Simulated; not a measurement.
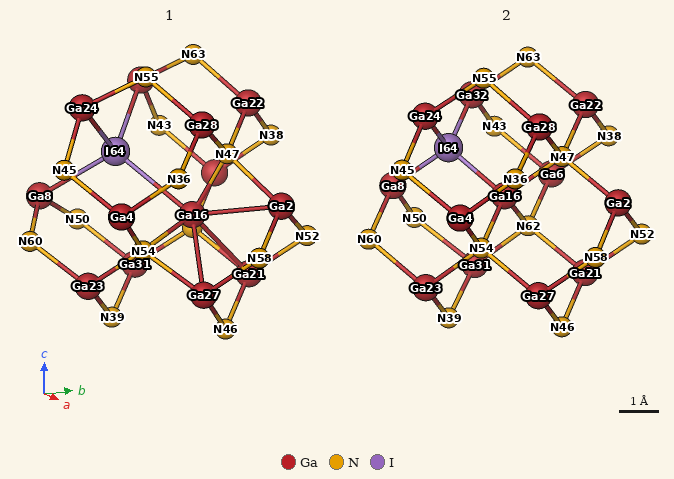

Two geometries of a defect cell of composition Ga₃₂N₃₁I (cell charge −1), drawn at one scale. One is the start of a relaxation, the other its converged end. The picture is a ball-and-stick view of the atoms within 4.2 Å of the atom that moves most (axes of the cell of the calculation (origin shifted)), seen slightly off an axis.

Computed with DFT, PBEsol, PAW, plane waves. Settings: plane-wave cutoff 420 eV; k-point mesh 1 × 1 × 1; mesh shifted by (0.25, 0.25, 0.25); collinear spin; atoms relaxed in a fixed cell; force threshold 0.03 eV/Å; at most 80 steps.

Which of the two is the end point?

Answer. Structure 1 is the relaxed one. The largest move is that of Ga16, 0.83 Å along [1 1 −1]. Largest moves by element: Ga 0.83 Å, I 0.14 Å, N 0.12 Å. The lattice vectors keep their values. Near-neighbour distances that change, for instance: Ga16–I64 1.955 → 2.640 Å, Ga2–Ga16 3.194 → 2.542 Å, Ga16–Ga27 3.196 → 2.555 Å, Ga24–I64 1.893 → 2.526 Å. Among the angles between lasting bonds that change: Ga2–N47–Ga16 109.0° → 80.2°, Ga16–N54–Ga27 108.8° → 80.8°, N62–Ga16–I64 110.3° → 85.2°. The energy falls by 18.256 eV per cell of the calculation in 13 geometry steps. Largest force component: 13 eV/Å at the start, 0.015 eV/Å at the end. Cost: 22 s on 1 × NVIDIA GB300 Max-Q with 8 threads of Arm Neoverse-V2, peak memory 2 GiB.

Limits of the set-up: the cell is charged, on a uniform background, and energies carry no finite-size correction.
